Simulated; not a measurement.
## 4-layer Ga2S2 (AB) in a perpendicular field

Aim: how the 4-layer Ga2S2 (AB) screens a field along its normal, and what the field does to its bands. A positive field points along +c.

Method: plane-wave DFT, PBE-D3(BJ), built-in PAW (set soft_1); PAW set soft_1.

**1. The structure**

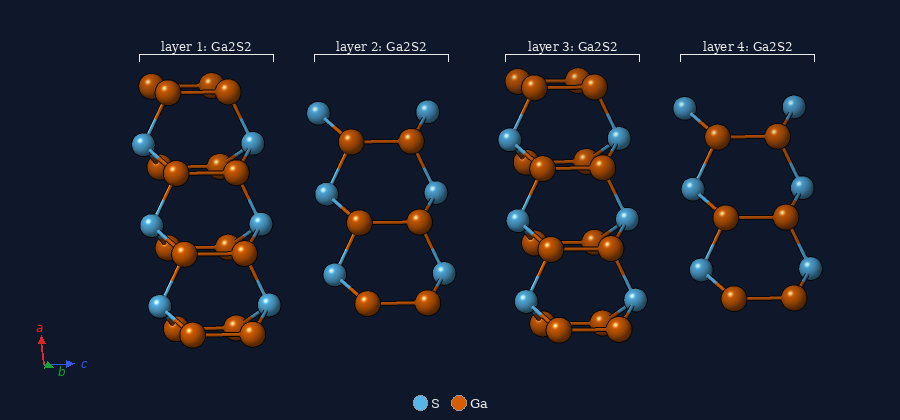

The starting structure, seen from the side, with the c axis across the page (sulfur blue, gallium orange). 3×1×1 cells are drawn. Some periodic images of atoms are drawn too.

The cell holds 16 atoms: 8 S and 8 Ga. Its edges and angles: a = 3.588 Å, b = 3.588 Å, c = 84.555 Å, α = 90.0°, β = 90.0°, γ = 120.0°. Regions: layer 1: Ga2S2, 4 atoms (2 S and 2 Ga); layer 2: Ga2S2, 4 atoms (2 S and 2 Ga); layer 3: Ga2S2, 4 atoms (2 S and 2 Ga); layer 4: Ga2S2, 4 atoms (2 S and 2 Ga). Vacuum lies along c.

**2. Relaxing the slab**

The starting cell is a guess, so the in-plane lattice and the atoms are relaxed first, with the slab cut off from its images along the normal.

The input, input.yaml:

```yaml
crystal:
  lattice:
    - [3.588, 0.0, 0.0]
    - [-1.794, 3.1072991488, 0.0]
    - [0.0, 0.0, 84.555006441]
  atoms:
    - { symbol: S, position: [0.3333333333, 0.6666666667, 0.3417893418] }
    - { symbol: Ga, position: [0.0, 0.0, 0.3536085805] }
    - { symbol: Ga, position: [0.0, 0.0, 0.3824655353] }
    - { symbol: S, position: [0.3333333333, 0.6666666667, 0.3942847741] }
    - { symbol: S, position: [0.6666666667, 0.3333333333, 0.4297646365] }
    - { symbol: Ga, position: [0.3333333333, 0.6666666667, 0.4415838753] }
    - { symbol: Ga, position: [0.3333333333, 0.6666666667, 0.4704408301] }
    - { symbol: S, position: [0.6666666667, 0.3333333333, 0.4822600687] }
    - { symbol: S, position: [0.3333333333, 0.6666666667, 0.5177399313] }
    - { symbol: Ga, position: [0.0, 0.0, 0.5295591699] }
    - { symbol: Ga, position: [0.0, 0.0, 0.5584161247] }
    - { symbol: S, position: [0.3333333333, 0.6666666667, 0.5702353635] }
    - { symbol: S, position: [0.6666666667, 0.3333333333, 0.6057152259] }
    - { symbol: Ga, position: [0.3333333333, 0.6666666667, 0.6175344647] }
    - { symbol: Ga, position: [0.3333333333, 0.6666666667, 0.6463914195] }
    - { symbol: S, position: [0.6666666667, 0.3333333333, 0.6582106582] }
  periodic: [true, true, false]
kpoints:
  mp_grid: { grid: [12, 12, 1] }
hamiltonian:
  xc: pbe
  dispersion: d3bj
  pseudopotentials: { kind: paw, paw: { folder: soft_1 } }
scf:
  occupations: { method: fermi_dirac, width: 0.05 }
  convergence: { dr2_threshold: 1.0e-09 }
relax:
  f_tol: 0.004
  max_steps: 90
  cell: {}
output:
  write_potential: true
  write_density: true
  volumetric_format: npy
```

Command:

```
dft run input.yaml --threads 4 --pin off --max-ram 12288MiB --backend cpu --events-out ev --progress --plain --runs-dir out
```

Numbers of over 12 decimals in the logs are rounded to 6 here.

The log of the run:

```text
Warning: relax.cell: scf.convergence.dr2_threshold = 1e-9 eV is looser than the 1.18436884898e-10 eV advised for a relaxation that steers and ends on the stress (1e-10 eV for each atom of the cell: 16, times the square of relax.cell.stress_2d_tol = 0.05 N/m over 36.8 Å (the atoms' height at the walk's start and 5 Å past either face), 1.360e-2 GPa, over a crystal's default 0.05). What an SCF threshold leaves in a stress goes as its square root, and in the free energy as the threshold itself, and one threshold admits the most on a small cell: [figures from the program's tests cut] Set scf.convergence.dr2_threshold to 1.18436884898e-10 eV or tighter. [rest of the remark cut]
Engine: dft, x86_64-unknown-linux-gnu
Pseudopotentials: kind: paw
Pseudopotential: S, paw, valence charge 6, recommended cutoff 420 eV (normal), soft_1/S.paw
Pseudopotential: Ga, paw, valence charge 13, recommended cutoff 420 eV (normal), soft_1/Ga.paw
Functional definition: PBE
  parameter kappa = 0.804
  parameter beta = 0.066725
  exchange = pbe_x(kappa = kappa, mu = beta*pi^2/3)
  correlation = pbe_c(beta = beta)
Crystal: 16 atoms, lattice volume = 942.703 Å³
Basis set: ecut = 420 eV, 18097 PW (Γ), exchange–correlation on 48×48×1152 points (8 copies of the dense FFT grid, shifted against one another)
Bands: 92, of which v1, the nominal top of the filled ones, is band 76 counted from 1 (75 counted from 0)
Symmetry: 6 space group operations
Space group: P3m1 (ITA 156), of the structure as read, at distance tolerance 9.8e-5 Å
k-points: 19 of 144 (time reversal used)
Non-local potential: S, projectors of the file, l = 0: 2, l = 1: 2, l = 2: 1
Non-local potential: Ga, projectors of the file, l = 0: 2, l = 1: 2, l = 2: 3, l = 3: 1
PAW form: soft (Blöchl's): semilocal exchange-correlation on the pseudo side does not see the compensation charge
PAW one-centre angular grid: S, 110 points (default); XC on 64 Gauss nodes
PAW one-centre angular grid: Ga, 590 points (default); XC on 64 Gauss nodes
Initial density: superposition of atomic densities (neutral atoms: chi_scale 0, normalization atom)
Initial wavefunctions: pseudopotential atomic-orbital guess
Functional: x = pbe(κ = 0.804, μ = 0.219515), c = pbe(β = 0.066725)
SCF iter   1: F=—  HF=-37496.591091 eV  |F-HF|=—  |Δ(HF+E_count)|=         —  Δρ=2.70e-2  dr2=7.36e0  ethr=3.10e-3  ⟨swp⟩=12.4  Hψ=10492  notcnv=0  defer=8
preconditioner: auto → Resta (q_TF=auto, 2.013 Å⁻¹)  ε∞=2.1  [insulator: Δε(μ)=1.861 eV  Ē_g=13.956 eV  σ=0.050 eV  W_gap=1.00  n_scr=54 (ndim 8)  ℏωp=14.9 eV  f_vac=0.641  D(μ)=0.00/eV (n_scr^D=0)  ε∞_Penn≈2.1  vacuum switching on, ρ_ref=1.4e-2 e/Å³]
SCF iter   2: F=—  HF=-37494.929281 eV  |F-HF|=—  |Δ(HF+E_count)|=    1.66e0  Δρ=1.40e-2  dr2=1.26e0  ethr=3.10e-3  ⟨swp⟩=4.3  Hψ=4317  notcnv=0  defer=165
SCF iter   3: F=—  HF=-37494.871336 eV  |F-HF|=—  |Δ(HF+E_count)|=   5.79e-2  Δρ=5.38e-3  dr2=2.62e-1  ethr=8.32e-4  ⟨swp⟩=4.1  Hψ=3676  notcnv=0  defer=165
SCF iter   4: F=—  HF=-37494.852979 eV  |F-HF|=—  |Δ(HF+E_count)|=   1.84e-2  Δρ=1.71e-3  dr2=1.99e-2  ethr=1.72e-4  ⟨swp⟩=3.5  Hψ=4234  notcnv=0  defer=161
SCF iter   5: F=—  HF=-37494.853510 eV  |F-HF|=—  |Δ(HF+E_count)|=   5.31e-4  Δρ=3.38e-4  dr2=8.62e-4  ethr=1.31e-5  ⟨swp⟩=2.8  Hψ=3713  notcnv=0  defer=157
SCF iter   6: F=—  HF=-37494.853453 eV  |F-HF|=—  |Δ(HF+E_count)|=   5.66e-5  Δρ=1.46e-4  dr2=2.84e-4  ethr=5.67e-7  ⟨swp⟩=2.8  Hψ=3978  notcnv=0  defer=157
SCF iter   7: F=—  HF=-37494.853681 eV  |F-HF|=—  |Δ(HF+E_count)|=   2.28e-4  Δρ=8.09e-5  dr2=4.82e-4  ethr=1.87e-7  ⟨swp⟩=3.6  Hψ=3708  notcnv=0  defer=156
SCF iter   8: F=—  HF=-37494.853643 eV  |F-HF|=—  |Δ(HF+E_count)|=   3.86e-5  Δρ=2.78e-5  dr2=8.55e-6  ethr=1.87e-7  ⟨swp⟩=2.6  Hψ=2209  notcnv=0  defer=153
SCF iter   9: F=—  HF=-37494.853861 eV  |F-HF|=—  |Δ(HF+E_count)|=   2.18e-4  Δρ=1.20e-5  dr2=7.25e-6  ethr=5.63e-9  ⟨swp⟩=3.7  Hψ=4190  notcnv=0  defer=153
SCF iter  10: F=—  HF=-37494.853860 eV  |F-HF|=—  |Δ(HF+E_count)|=   6.15e-7  Δρ=5.75e-6  dr2=2.26e-6  ethr=4.77e-9  ⟨swp⟩=2.7  Hψ=2519  notcnv=0  defer=153
SCF iter  11: F=—  HF=-37494.853860 eV  |F-HF|=—  |Δ(HF+E_count)|=   1.47e-7  Δρ=2.38e-6  dr2=1.35e-7  ethr=1.49e-9  ⟨swp⟩=2.6  Hψ=2075  notcnv=0  defer=153
SCF iter  12: F=—  HF=-37494.853860 eV  |F-HF|=—  |Δ(HF+E_count)|=   1.12e-8  Δρ=9.28e-7  dr2=1.47e-8  ethr=8.87e-11  ⟨swp⟩=3.3  Hψ=3530  notcnv=0  defer=153
SCF iter  13: F=—  HF=-37494.853860 eV  |F-HF|=—  |Δ(HF+E_count)|=   1.72e-8  Δρ=4.40e-7  dr2=2.72e-9  ethr=9.66e-12  ⟨swp⟩=2.7  Hψ=3173  notcnv=0  defer=153
SCF iter  14: F=—  HF=-37494.853860 eV  |F-HF|=—  |Δ(HF+E_count)|=   2.79e-9  Δρ=2.27e-7  dr2=2.90e-9  ethr=1.00e-12  ⟨swp⟩=11.5  Hψ=14404  notcnv=0
SCF iter  15: F=-37494.853860 eV  HF=-37494.853860 eV  |F-HF|=6.50e-9  |Δ(HF+E_count)|=   4.14e-9  Δρ=9.81e-8  dr2=5.44e-10  ethr=1.00e-12  ⟨swp⟩=8.4  Hψ=12328  notcnv=0
SCF 1 converged in 15 iterations: F = -37494.853860 eV  dr2 = 5.44e-10
  greatest PAW one-centre occupation: 0.994 electrons in one spin orbital (limit 2), on the Ga atom at site 14 (counted from 0), in its partial waves of l = 2
relax step   1: F+E_penalty+E_count = -37494.85386006 eV  Δ(F+E_penalty+E_count) = +0.000e0 eV  max|allowed force component| = 8.334e-1 eV/Å  Δτ_max = 0.0000 Å  P = +9.460 N/m  Ω = 942.703 Å³  fix = [c, alpha, beta]  reactions: c +0.000 N/m  (15 SCF iters, accepted)
Crystal: 16 atoms, lattice volume = 931.408 Å³
Basis set: ecut = 420 eV, 17977 PW (Γ), exchange–correlation on 48×48×1152 points (8 copies of the dense FFT grid, shifted against one another)
Initial density: handed on by an earlier stage of this run
Initial wavefunctions: those handed on with the density
iter 1 solved again at ethr=1.49e-4 eV; its pass at ethr=3.10e-3 eV (dr2=2.27e-1 eV) is discarded
SCF iter   1: F=—  HF=-37495.133221 eV  |F-HF|=—  |Δ(HF+E_count)|=         —  Δρ=5.92e-3  dr2=2.17e-1  ethr=1.49e-4  ⟨swp⟩=3.9  Hψ=10318  notcnv=0  defer=1
preconditioner: auto → Resta (q_TF=auto, 2.017 Å⁻¹)  ε∞=2.1  [insulator: Δε(μ)=1.612 eV  Ē_g=14.204 eV  σ=0.050 eV  W_gap=1.00  n_scr=54 (ndim 8)  ℏωp=15.0 eV  f_vac=0.638  D(μ)=0.00/eV (n_scr^D=0)  ε∞_Penn≈2.1  vacuum switching on, ρ_ref=1.5e-2 e/Å³]
SCF iter   2: F=—  HF=-37495.107455 eV  |F-HF|=—  |Δ(HF+E_count)|=   2.58e-2  Δρ=2.77e-3  dr2=5.24e-2  ethr=1.43e-4  ⟨swp⟩=5.1  Hψ=3176  notcnv=0  defer=9
SCF iter   3: F=—  HF=-37495.106515 eV  |F-HF|=—  |Δ(HF+E_count)|=   9.39e-4  Δρ=1.58e-3  dr2=4.12e-2  ethr=3.44e-5  ⟨swp⟩=4.4  Hψ=3932  notcnv=0  defer=41
[...]
Basis set: ecut = 420 eV, 18151 PW (Γ), exchange–correlation on 50×50×1152 points (8 copies of the dense FFT grid, shifted against one another)
Initial wavefunctions: pseudopotential atomic-orbital guess (no wavefunctions were taken with the density)
iter 1 solved again at ethr=2.59e-6 eV; its pass at ethr=3.10e-3 eV (dr2=3.94e-3 eV) is discarded
SCF iter   1: F=—  HF=-37495.149129 eV  |F-HF|=—  |Δ(HF+E_count)|=         —  Δρ=5.96e-5  dr2=1.12e-6  ethr=2.59e-6  ⟨swp⟩=4.9  Hψ=17035  notcnv=0
eigensolver tolerance schedule: the retry pair's looser diagonalisation over-reported the residual by 3524.66 of it (diagonalisation noise at an unbounded share of the residual, at the tolerance the schedule requests for it); recorded, not acted on — ethr = c·dr2/N_el stays at c = 1.0e-1
preconditioner: auto → Resta (q_TF=auto, 2.012 Å⁻¹)  ε∞=2.1  [insulator: Δε(μ)=1.764 eV  Ē_g=14.137 eV  σ=0.050 eV  W_gap=1.00  n_scr=54 (ndim 8)  ℏωp=14.9 eV  f_vac=0.632  D(μ)=0.00/eV (n_scr^D=0)  ε∞_Penn≈2.1  vacuum switching on, ρ_ref=1.4e-2 e/Å³]
SCF iter   2: F=—  HF=-37495.151233 eV  |F-HF|=—  |Δ(HF+E_count)|=   2.10e-3  Δρ=3.02e-5  dr2=7.01e-7  ethr=7.36e-10  ⟨swp⟩=5.1  Hψ=6739  notcnv=0
SCF iter   3: F=—  HF=-37495.151814 eV  |F-HF|=—  |Δ(HF+E_count)|=   5.81e-4  Δρ=1.75e-5  dr2=9.98e-8  ethr=4.61e-10  ⟨swp⟩=3.3  Hψ=3586  notcnv=0
SCF iter   4: F=—  HF=-37495.152242 eV  |F-HF|=—  |Δ(HF+E_count)|=   4.27e-4  Δρ=4.72e-6  dr2=3.20e-8  ethr=6.57e-11  ⟨swp⟩=4.1  Hψ=3926  notcnv=0
SCF iter   5: F=—  HF=-37495.152316 eV  |F-HF|=—  |Δ(HF+E_count)|=   7.46e-5  Δρ=8.20e-7  dr2=2.23e-8  ethr=2.11e-11  ⟨swp⟩=2.7  Hψ=2454  notcnv=0
SCF iter   6: F=—  HF=-37495.152320 eV  |F-HF|=—  |Δ(HF+E_count)|=   3.47e-6  Δρ=4.09e-7  dr2=3.09e-9  ethr=1.47e-11  ⟨swp⟩=1.7  Hψ=1884  notcnv=0
SCF iter   7: F=-37495.152320 eV  HF=-37495.152320 eV  |F-HF|=2.05e-8  |Δ(HF+E_count)|=   7.17e-7  Δρ=9.44e-8  dr2=1.86e-10  ethr=1.00e-12  ⟨swp⟩=16.3  Hψ=15201  notcnv=0
SCF 9 converged in 7 iterations: F = -37495.152320 eV  dr2 = 1.86e-10
relax step   9: F+E_penalty+E_count = -37495.15232041 eV  Δ(F+E_penalty+E_count) = -1.541e-4 eV  max|allowed force component| = 2.388e-3 eV/Å  Δτ_max = 0.0000 Å  P = -0.036 N/m  Ω = 944.889 Å³  fix = [c, alpha, beta]  reactions: c -0.000 N/m  stress off target by 3.61e-2 N/m on what of the cell is left free  SCF on the basis re-selected at this cell (its energy is not comparable with the rows above)  (7 SCF iters)
basis re-selected at this cell: Δ(F+E_penalty+E_count) = -1.541e-4 eV, ΔP = -0.001 N/m vs the last step (what re-selecting the basis moved, of the pressure what is left beyond the Pulay correction that the steps carried, after the strain that the cell walked since its last selection, with what the two solves' SCF thresholds leave and, on support functions, any second-order correction that the steps lacked; it is no measure of the basis error at this ecutwfc). The dense FFT grid was sized anew with the basis: this SCF ran on 25×25×576 points, the steps before it on 24×24×576, so part of this shift can come from that change (see relax.cell in the input reference). [rest of the remark cut]
WARN: The output density's exchange-correlation potential varies sharply where the density is thin. Do not read a vacuum level from v_tot or v_xc, or from such a field of the output density. On a cell that repeats whose density bears no net charge and no dipole along the vacuum's axis use v_es (v_loc + v_h of the components); under efield.dipole_correction with no amplitude use v_es + v_field, which holds any externa [...]
SCF converged after 7 iterations
Free energy (F): -37495.152320 eV
Harris-Foulkes:  -37495.152320 eV  (|F-HF|=2.05e-8)
Internal energy: -37495.152320 eV  (E = F + TS)
E sigma→0 (E₀):  -37495.152320 eV
Fermi energy:    -4.819063 eV
--- Per-component energies (eV) ---
  E_band       = -2439.867225
  E_kinetic    = 1736.218184
  E_local      = -2076750.083622  (includes V_loc(G=0)·N_el)
  E_nonlocal   = -466.949059
  E_hartree    = 1038740.419134
  E_xc         = -1215.568523
  E_vxc        = -1106.197548  (∫ρ·V_xc dr)
  E_paw        = -20800.673451  (= ΣΔE_a)
  E_vpaw       = -3333.694635  (= ΣTr[D̂ρ^β])
  E_aug_tail   = -0.001668  (compensation charges beyond the density's cutoff)
  E_ewald      = 1021265.607708
  E_disp       = -4.121025  (pairwise vdW)
  E_smearing   = -0.000000  (= −TS)
  E_closure    = -0.000000  (closes the sum)
  Σ components = -37495.152320   (vs F -37495.152320, Δ=0.00e0)
--- Forces (eV/Å), atoms counted from 1 ---
  atom   1  S      0.00000000     0.00000000     0.00058900
  atom   2  Ga     0.00000000     0.00000000    -0.00120588
  atom   3  Ga     0.00000000     0.00000000     0.00090419
  atom   4  S      0.00000000     0.00000000     0.00022991
  atom   5  S      0.00000000     0.00000000    -0.00080389
  atom   6  Ga     0.00000000     0.00000000    -0.00238785
  atom   7  Ga     0.00000000     0.00000000     0.00155734
  atom   8  S      0.00000000     0.00000000    -0.00039939
  atom   9  S      0.00000000     0.00000000     0.00034893
  atom  10  Ga    -0.00000000     0.00000000    -0.00147062
  atom  11  Ga    -0.00000000     0.00000000     0.00231010
  atom  12  S      0.00000000     0.00000000     0.00080615
  atom  13  S      0.00000000     0.00000000    -0.00011853
  atom  14  Ga     0.00000000     0.00000000    -0.00098360
  atom  15  Ga     0.00000000     0.00000000     0.00121229
  atom  16  S      0.00000000     0.00000000    -0.00058582
  max |Σ_I F_I| component: 2.31e-6 eV/Å
--- 2D stress c σ (N/m, compression-positive) ---
       -0.036067      -0.000000       0.000000
       -0.000000      -0.036067       0.000000
        0.000000       0.000000      -0.000000
  P = ½ c Tr σ = -0.0361 N/m
--- Band table (eV; the first three rows and the last of 19) ---
  k-point 0: bands = [... 72 lower, -6.8816, -6.5264, -6.0884, -5.6975, -3.8580, -3.6679, -3.4398, -3.2754, ... 12 higher]
  k-point 1: bands = [... 72 lower, -6.6835, -6.3949, -6.0270, -5.7081, -3.4172, -3.2794, -3.1013, -2.9622, ... 12 higher]
  k-point 2: bands = [... 72 lower, -6.5657, -6.3284, -6.0516, -5.8383, -2.8099, -2.7610, -2.6885, -2.6069, ... 12 higher]
  k-point 18: bands = [... 72 lower, -7.6435, -7.6264, -7.5595, -7.4550, -3.6157, -3.5582, -3.5222, -3.4990, ... 12 higher]
  the weakly bound empty levels are not read free of the cell's end (no_gap_told)
--- Relaxed structure (8 steps of the walk, 7 accepted, 1 SCFs on fresh bases) ---
  F+E_penalty+E_count = -37495.15232041 eV   max|allowed force component| = 2.388e-3 eV/Å   (the final SCF, on the basis selected at the relaxed cell)
  cell:  # Å, volume = 944.8888 Å³
    - [3.592157, 0, 0]
    - [-1.796079, 3.110900, 0]
    - [0, 0, 84.555006441]
  atoms:
    - { symbol: S, position: [0.333333, 0.666667, 0.336146] }
    - { symbol: Ga, position: [-1.8503717076008884e-17, -3.238150488543892e-17, 0.349063] }
    - { symbol: Ga, position: [-1.8503717076008884e-17, -3.238150488543892e-17, 0.378031] }
    - { symbol: S, position: [0.333333, 0.666667, 0.390892] }
    - { symbol: S, position: [0.666667, 0.333333, 0.427226] }
    - { symbol: Ga, position: [0.333333, 0.666667, 0.440087] }
    - { symbol: Ga, position: [0.333333, 0.666667, 0.469033] }
    - { symbol: S, position: [0.666667, 0.333333, 0.481893] }
    - { symbol: S, position: [0.333333, 0.666667, 0.518115] }
    - { symbol: Ga, position: [-1.850371707600888e-17, -3.238150488543892e-17, 0.530968] }
    - { symbol: Ga, position: [-1.850371707600888e-17, -3.238150488543892e-17, 0.559918] }
    - { symbol: S, position: [0.333333, 0.666667, 0.572773] }
    - { symbol: S, position: [0.666667, 0.333333, 0.609100] }
    - { symbol: Ga, position: [0.333333, 0.666667, 0.621968] }
    - { symbol: Ga, position: [0.333333, 0.666667, 0.650934] }
    - { symbol: S, position: [0.666667, 0.333333, 0.663852] }
```

Run time: 8.8 min. Hardware: 4 threads of Intel Xeon Platinum 8488C (Sapphire Rapids), shared host; peak memory 2.8 GiB.

Relaxation path:

| step | energy less that of the first step (eV) | largest force component (eV/Å) | volume (Å³) |
| --- | --- | --- | --- |
| 1 | 0.0000 | 0.8334 | 942.70 |
| 2 | -0.2494 | 0.1343 | 931.41 |
| 3 | -0.2912 | 0.0694 | 944.82 |
| 4 | -0.2827 | 0.0696 | 949.84 |
| 5 | -0.2974 | 0.0191 | 945.05 |
| 6 | -0.2982 | 0.0069 | 945.41 |
| 7 | -0.2983 | 0.0046 | 945.16 |
| 8 | -0.2983 | 0.0024 | 944.89 |
| 9* | -0.2985 | 0.0024 | 944.89 |

Relaxation steps marked * repeat the geometry before them on a plane-wave basis chosen anew for their cell, so energy and pressure can jump there. Relaxation step 4 was tried and not accepted.

Forces are held to the 6 operations that the run works with; a distortion that breaks them can't arise in this run.

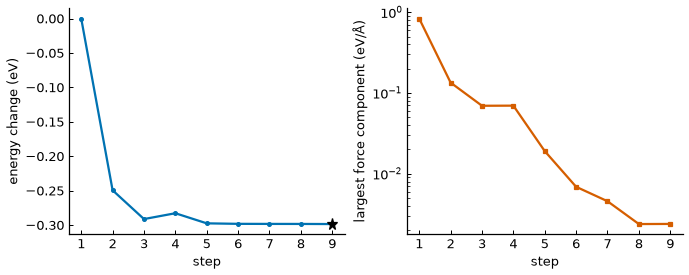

Energy and largest force along the relaxation. Stars mark steps on a basis chosen anew.

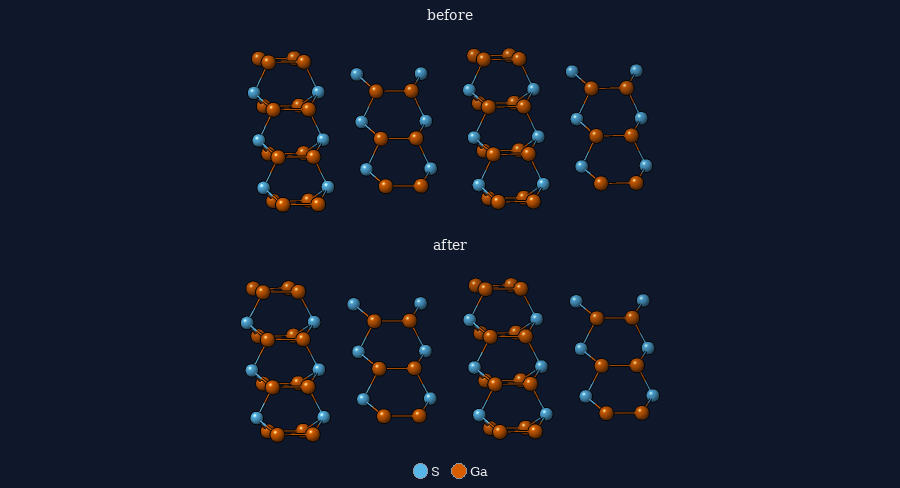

The structure before and after the relaxation, drawn at the same scale.

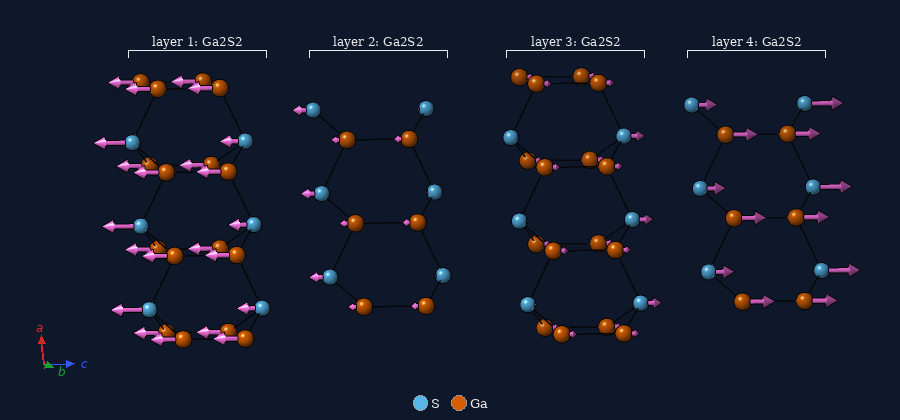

Displacements in the relaxation, exaggerated, measured against the changing cell; the longest in the cell stands for 0.48 Å. 3×1×1 cells are drawn. Some periodic images of atoms are drawn too.

```csv
cell as run,before,after,change
a (Å),3.588,3.592,+0.1 %
b (Å),3.588,3.592,+0.1 %
```

The atoms that moved most (Å, along periodic axes as changes of fractional coordinates times the final cell, across vacuum about the mean position):

| atom | dx | dy | dz | length |
| --- | --- | --- | --- | --- |
| S1 | 0.000 | 0.000 | -0.477 | 0.477 |
| S16 | 0.000 | 0.000 | 0.477 | 0.477 |
| Ga2 | 0.000 | 0.000 | -0.384 | 0.384 |
| Ga15 | 0.000 | 0.000 | 0.384 | 0.384 |
| Ga3 | 0.000 | 0.000 | -0.375 | 0.375 |
| Ga14 | 0.000 | 0.000 | 0.375 | 0.375 |
| S4 | 0.000 | 0.000 | -0.287 | 0.287 |
| S13 | 0.000 | 0.000 | 0.286 | 0.286 |

Final coordinates:

```cif
data_structure
_symmetry_space_group_name_H-M 'P 1'
_symmetry_Int_Tables_number 1
_cell_length_a 3.5922
_cell_length_b 3.5922
_cell_length_c 84.5550
_cell_angle_alpha 90.000
_cell_angle_beta 90.000
_cell_angle_gamma 120.000
_cell_volume 944.89
loop_
_atom_site_label
_atom_site_type_symbol
_atom_site_fract_x
_atom_site_fract_y
_atom_site_fract_z
_atom_site_occupancy
S1 S 0.33333 0.66667 0.33615 1
Ga2 Ga 0.00000 0.00000 0.34906 1
Ga3 Ga 0.00000 0.00000 0.37803 1
S4 S 0.33333 0.66667 0.39089 1
S5 S 0.66667 0.33333 0.42723 1
Ga6 Ga 0.33333 0.66667 0.44009 1
Ga7 Ga 0.33333 0.66667 0.46903 1
S8 S 0.66667 0.33333 0.48189 1
S9 S 0.33333 0.66667 0.51812 1
Ga10 Ga 0.00000 0.00000 0.53097 1
Ga11 Ga 0.00000 0.00000 0.55992 1
S12 S 0.33333 0.66667 0.57277 1
S13 S 0.66667 0.33333 0.60910 1
Ga14 Ga 0.33333 0.66667 0.62197 1
Ga15 Ga 0.33333 0.66667 0.65093 1
S16 S 0.66667 0.33333 0.66385 1
```

The lattice constant a goes from 3.588 to 3.592 Å.

(Part 1 of 3 ends here.)

[Logs are printed without paths, hosts, clocks, repeated set-up lines and the standing remarks that a program may print on its own settings, such as how far it seeks lower states.]

[Hosts, paths, dates, database ids (printed as entryN), source tags and the programs' standing remarks are cut or masked in the printed files.]

[Maps of the electrostatic potential energy from the program leave out the sawtooth potential of an applied field or a dipole correction, so their vacuum need not be flat; planar profiles and work functions include it.]
